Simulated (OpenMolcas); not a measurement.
# GeSiH4O2 (SMILES [OH][Ge][O][SiH3]), step by step, part 2 of 3

OpenMolcas 26.06.

### 5 The energy along one coordinate at SC-NEVPT2(2,2)/ANO-RCC-VDZP (DKH2, RICD fitting, pt2 variant SC-NEVPT2) (run 4)

step4.input

```
* GeH4O2Si NEVPT2
>>> COPY $CurrDir/step2.RasOrb $Project.RasOrb
>>> ForEach K in (1, 2, 3, 4, 5, 6, 7, 8, 9)
&gateway
coord=$CurrDir/point$K.xyz
basis=ANO-RCC-VDZP
group=NoSym
ricd
&seward
&rasscf
fileorb=$Project.RasOrb
spin=1
nactel=2 0 0
inactive=32
ras2=2
orblisting=Nothing
orbappear=Compact
&caspt2
sc-nevpt2
frozen=16
>>> EndDo
```

Command:

```bash
$ export MOLCAS_MEM=1860
$ pymolcas step4.input > step4.log
```

The log of the run:

```text
--- Start Module: gateway ---

                                              &GATEWAY

                       available to each process: 1.9 GB of memory, 1 thread

++    Symmetry information:
      ---------------------

                    Character Table for C1

                             E
                    a        1  x, y, xy, Rz, z, xz, Ry, yz, Rx, I
--

++    Basis set information:
      ----------------------

      Basis set label: O.ANO-RCC...3S2P1D.

      Electronic valence basis set:
      ------------------
      Associated Effective Charge   8.000000 au
      Associated Actual Charge      8.000000 au
      Nuclear Model: Point charge

      Shell  nPrim  nBasis  Cartesian Spherical Contaminant
         s      14       3        X
         p       9       2        X
         d       4       1                 X

      Basis set label: GE.ANO-RCC...5S4P2D.

      Electronic valence basis set:
      ------------------
      Associated Effective Charge  32.000000 au
      Associated Actual Charge     32.000000 au
      Nuclear Model: Point charge

      Shell  nPrim  nBasis  Cartesian Spherical Contaminant
         s      20       5        X
         p      17       4        X
         d      11       2                 X

      Basis set label: O.ANO-RCC...3S2P1D.

      Electronic valence basis set:
      ------------------
      Associated Effective Charge   8.000000 au
      Associated Actual Charge      8.000000 au
      Nuclear Model: Point charge

      Shell  nPrim  nBasis  Cartesian Spherical Contaminant
         s      14       3        X
         p       9       2        X
         d       4       1                 X

      Basis set label: SI.ANO-RCC...4S3P1D.

      Electronic valence basis set:
      ------------------
      Associated Effective Charge  14.000000 au
      Associated Actual Charge     14.000000 au
      Nuclear Model: Point charge

      Shell  nPrim  nBasis  Cartesian Spherical Contaminant
         s      17       4        X
         p      12       3        X
         d       5       1                 X

      Basis set label: H.ANO-RCC...2S1P.

      Electronic valence basis set:
      ------------------
      Associated Effective Charge   1.000000 au
      Associated Actual Charge      1.000000 au
      Nuclear Model: Point charge

      Shell  nPrim  nBasis  Cartesian Spherical Contaminant
         s       8       2        X
         p       4       1        X
--

++    Molecular structure info:
      -------------------------

                    ************************************************
                    **** Cartesian Coordinates / bohr, angstrom ****
                    ************************************************

     Center  Label                x              y              z                     x              y              z
        1      O1               2.509721       4.747892       0.376135              1.328087       2.512476       0.199042
        2      GE2              2.913744       1.719227      -1.005066              1.541887       0.909776      -0.531858
        3      O3               0.004322       0.391884       0.152202              0.002287       0.207376       0.080542
[... 4 lines of this table left out ...]
        8      H8              -1.857247      -3.351664       2.569729             -0.982813      -1.773624       1.359842

                    ***************************************
                    *    InterNuclear Distances / bohr    *
                    ***************************************

               1 O1            2 GE2           3 O3            4 SI4           5 H5            6 H6
    1 O1       0.000000
    2 GE2      3.353171        0.000000
    3 O3       5.030107        3.400860        0.000000
    4 SI4      8.129051        6.062011        3.099158        0.000000
    5 H5       1.640282        4.259573        4.735295        7.740429        0.000000
    6 H6       9.458168        7.829738        4.829451        2.807760        8.840260        0.000000
    7 H7       9.482015        6.623210        4.873035        2.816050        9.531395        4.572831
    8 H8       9.459654        7.826586        4.829495        2.807546        8.844281        4.576337

               7 H7            8 H8
    7 H7       0.000000
    8 H8       4.572637        0.000000

                    *******************************************
                    *    InterNuclear Distances / angstrom    *
                    *******************************************

               1 O1            2 GE2           3 O3            4 SI4           5 H5            6 H6
    1 O1       0.000000
    2 GE2      1.774422        0.000000
    3 O3       2.661818        1.799658        0.000000
    4 SI4      4.301708        3.207878        1.640004        0.000000
    5 H5       0.868000        2.254069        2.505810        4.096058        0.000000
    6 H6       5.005047        4.143319        2.555635        1.485802        4.678064        0.000000
    7 H7       5.017666        3.504852        2.578699        1.490189        5.043797        2.419838
    8 H8       5.005833        4.141651        2.555659        1.485689        4.680192        2.421693

               7 H7            8 H8
    7 H7       0.000000
    8 H8       2.419735        0.000000

[... 142 lines left out ...]
                                         RASSCF iterations: Energy and convergence statistics
[... 23 lines left out ...]
      conf/sym  11     Coeff  Weight
[... 24 lines left out ...]
      Final state energy(ies):
[... 100 lines left out ...]
      Spin density orbitals for root   1 are written to the SPDORB.1 file
[... 93 lines left out ...]
      Reference energy:       -2538.8820836569
[... 16 lines left out ...]
      Total energy:           -2539.6033425211
[... 311 lines left out ...]
      Convergence after 12 iterations
[... 16 lines left out ...]
      Natural orbitals and occupation numbers for root  1
[... 23 lines left out ...]
::    RASSCF root number  1 Total energy:  -2538.89447596
[... 109 lines left out ...]
 ###    WARNING: User changed nr of frozen orbitals.                         ###
[... 84 lines left out ...]
      Total energy:           -2539.6185959524
[... 15 lines left out ...]
      Reference weight:           0.82677
[... 317 lines left out ...]
      Note: transformation to natural orbitals
[... 12 lines left out ...]
      *                                                    Final results                                                     *
[... 20 lines left out ...]
      Von Neumann Entropy (Root   1) =  0.10556
[... 154 lines left out ...]
      Imaginary shift                            0.00
[... 40 lines left out ...]
      Reference weight:           0.82479
[... 27 lines left out ...]
::    SC-NEVPT2 Root  1     Total energy:  -2539.61450069
[... 306 lines left out ...]
      printout of CI-coefficients larger than  0.05 for root  1
[... 12 lines left out ...]
++    Final optimization conditions:
[... 46 lines left out ...]
      Dipole Moment (debye):
[... 143 lines left out ...]
 Compute H0 matrices for state    1
[... 29 lines left out ...]
  FINAL SC-NEVPT2 RESULT:
[... 236 lines left out ...]
      Nuclear repulsion energy =  337.50697705
[... 91 lines left out ...]
      energy=   -2538.825346
[... 15 lines left out ...]
      RASSCF energy for state  1                  -2538.82534576
[... 109 lines left out ...]
      Natural orbitals for root   1 are written to the RASORB.1 file
[... 92 lines left out ...]
  FINAL PC-NEVPT2 RESULT:
[... 15 lines left out ...]
      Reference energy:       -2538.8253457592
[... 303 lines left out ...]
                                         RASSCF iterations: Energy and convergence statistics
[... 23 lines left out ...]
      conf/sym  11     Coeff  Weight
[... 24 lines left out ...]
      Final state energy(ies):
[... 100 lines left out ...]
      Spin density orbitals for root   1 are written to the SPDORB.1 file
[... 93 lines left out ...]
      Reference energy:       -2538.7843381555
[... 16 lines left out ...]
      Total energy:           -2539.5019614789
[... 311 lines left out ...]
      Convergence after 16 iterations
[... 16 lines left out ...]
      Natural orbitals and occupation numbers for root  1
[... 23 lines left out ...]
::    RASSCF root number  1 Total energy:  -2538.75329064
[... 108 lines left out ...]
 ###    WARNING: User changed nr of frozen orbitals.                         ###
[... 84 lines left out ...]
      Total energy:           -2539.4606266027
[... 15 lines left out ...]
      Reference weight:           0.82693
[... 317 lines left out ...]
      Note: transformation to natural orbitals
[... 12 lines left out ...]
      *                                                    Final results                                                     *
[... 20 lines left out ...]
      Von Neumann Entropy (Root   1) =  0.89335
[... 153 lines left out ...]
      Imaginary shift                            0.00
[... 40 lines left out ...]
      Reference weight:           0.83025
[... 27 lines left out ...]
::    SC-NEVPT2 Root  1     Total energy:  -2539.43337514
[... 306 lines left out ...]
      printout of CI-coefficients larger than  0.05 for root  1
[... 12 lines left out ...]
++    Final optimization conditions:
[... 46 lines left out ...]
      Dipole Moment (debye):
[... 22 lines left out ...]
                   O1       GE2      O3       SI4      H5       H6       H7       H8
      Nuclear      8.0000  32.0000   8.0000  14.0000   1.0000   1.0000   1.0000   1.0000
      Electronic  -8.4585 -31.0814  -8.8833 -13.1189  -0.9960  -1.1480  -1.1659  -1.1480

      Total       -0.4585   0.9186  -0.8833   0.8811   0.0040  -0.1480  -0.1659  -0.1480
--

      Natural Bond Order analysis for root number:  1

++    Natural Bond Order analysis
      ---------------------------
      Based on LoProp computed density
      -------------------------------------------------------------------------------------
      Atom A       Atom B       Bond Order
      -------------------------------------------------------------------------------------
      NBO located      1.000 non-bonded electrons on atom O1
      NBO located      0.988 non-bonded electrons on atom GE2
      NBO located      0.997 non-bonded electrons on atom GE2
      NBO located      0.997 non-bonded electrons on atom GE2
      NBO located      0.998 non-bonded electrons on atom GE2
      NBO located      0.998 non-bonded electrons on atom GE2
      NBO located      0.999 non-bonded electrons on atom GE2
      NBO located      0.999 non-bonded electrons on atom GE2
      NBO located      0.999 non-bonded electrons on atom GE2
      NBO located      0.999 non-bonded electrons on atom GE2
      NBO located      1.000 non-bonded electrons on atom GE2
      NBO located      1.000 non-bonded electrons on atom GE2
      NBO located      1.000 non-bonded electrons on atom GE2
      NBO located      1.000 non-bonded electrons on atom GE2
      NBO located      1.000 non-bonded electrons on atom GE2
      NBO located      1.000 non-bonded electrons on atom O3
      NBO located      1.011 non-bonded electrons on atom O3
      NBO located      0.998 non-bonded electrons on atom SI4
      NBO located      1.001 non-bonded electrons on atom SI4
      NBO located      1.000 non-bonded electrons on atom SI4
      NBO located      0.999 non-bonded electrons on atom SI4
      NBO located      1.000 non-bonded electrons on atom SI4
      The remaining   12.489 electrons are to be considered as diffuse
--

--

      Average orbitals are written to the RASORB file
      Natural orbitals for root   1 are written to the RASORB.1 file
      Spin density orbitals for root   1 are written to the SPDORB.1 file

--- Stop Module: rasscf /rc=_RC_ALL_IS_WELL_ ---
--- Module rasscf spent 2 seconds ---

--- Start Module: caspt2 ---

                                              &CASPT2

                       available to each process: 1.9 GB of memory, 1 thread

 ###############################################################################
 ###    WARNING: User changed nr of frozen orbitals.                         ###
 ###############################################################################

++    Wave function specifications:
      -----------------------------

      Number of closed shell electrons          32
      Number of electrons in active shells       2
      Max number of holes in RAS1 space          0
      Max number of electrons in RAS3 space      0
      Number of inactive orbitals               16
      Number of active orbitals                  2
      Number of secondary orbitals              59
      Spin quantum number                      0.0
      State symmetry                             1
      Number of CSFs                             3
      Number of CASSCF root(s) available         1
      NEVPT2 state passed to geometry opt.       1
      A file JOBMIX will be created
      This is a CASSCF or RASSCF reference function
--

++    Orbital specifications:
      -----------------------

      Symmetry species                           1
                                                 a
      Frozen orbitals                           16
      Inactive orbitals                         16
      Active orbitals                            2
      Secondary orbitals                        59
      Deleted orbitals                           0
      Number of basis functions                 93
--

++    NEVPT2 specifications:
      ----------------------

      Type of calculation                        SS-NEVPT2
      Internal contraction for energies          partially and strongly contracted
                                                 (PC-NEVPT2 and SC-NEVPT2)
      Denominator threshold for SC-NEVPT2        1.00E-09
      Fock operator                              state-specific
      0th-order Hamiltonian                      DYALL
      IPEA shift                                 0.00
      Real shift                                 0.00
      Imaginary shift                            0.00
      The input orbitals will be transformed to quasi-canonical
--

--------------------------------------------------------------------------------
 Estimated memory requirements:
  POLY3 :                   250070
  RHS:                      755156
  SIGMA :                   731440
  PRPCTL:                        0
 Available workspace:    232485612

++ NEVPT2 computation for group   1

********************************************************************************
 Multi-State initialization phase begins for group   1
--------------------------------------------------------------------------------
********************************************************************************
 Compute H0 matrices for state    1
--------------------------------------------------------------------------------
--------------------------------------------------------------------------------
 H0 matrices have been computed.

********************************************************************************
  NEVPT2 EQUATION SOLUTION
--------------------------------------------------------------------------------

  Total nr of NEVPT2 parameters:
   Before reduction:      603341
   After  reduction:      593472

 Variance of |WF0>:       3.2899929102
-----------------------------------------------------------------------------------------------------------------------------

  FINAL PC-NEVPT2 RESULT:

      Reference energy:       -2538.7294499995
      E2 (Non-variational):      -0.6933548956
      E2 (Variational):          -0.6933548956
      Total energy:           -2539.4228048951
      Residual norm:              0.0000000000
      Reference weight:           0.83184

      Contributions to the PC-NEVPT2 correlation energy
      Active & Virtual Only:         -0.0000897878
      One Inactive Excited:          -0.0508574524
      Two Inactive Excited:          -0.6424076554

  FINAL SC-NEVPT2 RESULT:

      Reference energy:       -2538.7294499995
      E2 (Non-variational):      -0.6932696514
      E2 (Variational):          -0.6932696514
      Total energy:           -2539.4227196509
      Residual norm:              0.0000000000
      Reference weight:           0.83201

      Contributions to the SC-NEVPT2 correlation energy
      Active & Virtual only:         -0.0000897968
      One Inactive Excited:          -0.0507730326
      Two Inactive Excited:          -0.6424068221

   (Skip denominator check etc. with SC-NEVPT2 wavefunction)

   (Skipping property calculation,
    use PROP keyword to activate)
--

  Total SC-NEVPT2 energies:
::    SC-NEVPT2 Root  1     Total energy:  -2539.42271965

  A NEW JOBIPH FILE NAMED 'JOBMIX' IS PREPARED.
********************************************************************************
--- Stop Module: caspt2 /rc=_RC_ALL_IS_WELL_ ---

>>> END FOREACH

.##################.
.# Happy landing! #.
.##################.

    Timing: Wall=67.42 User=61.43 System=5.87
```

Wall time 68 s (1 thread of Intel Xeon 6975P-C (Granite Rapids), shared host); peak memory 0.24 GiB.

The scan, from its lowest point:

| H5–O1 (Å) | energy (kJ/mol) |
| --- | --- |
| 0.868 | 39.8 |
| 0.964 | 0.0 |
| 1.060 | 10.5 |
| 1.205 | 71.2 |
| 1.398 | 179.0 |
| 1.639 | 306.0 |
| 1.928 | 415.1 |
| 2.314 | 486.0 |
| 2.892 | 514.0 |

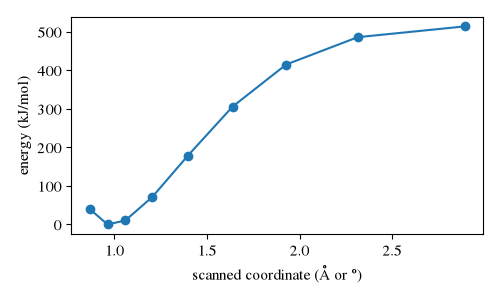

Energy along the scan.

(Part 2 of 3 ends here.)
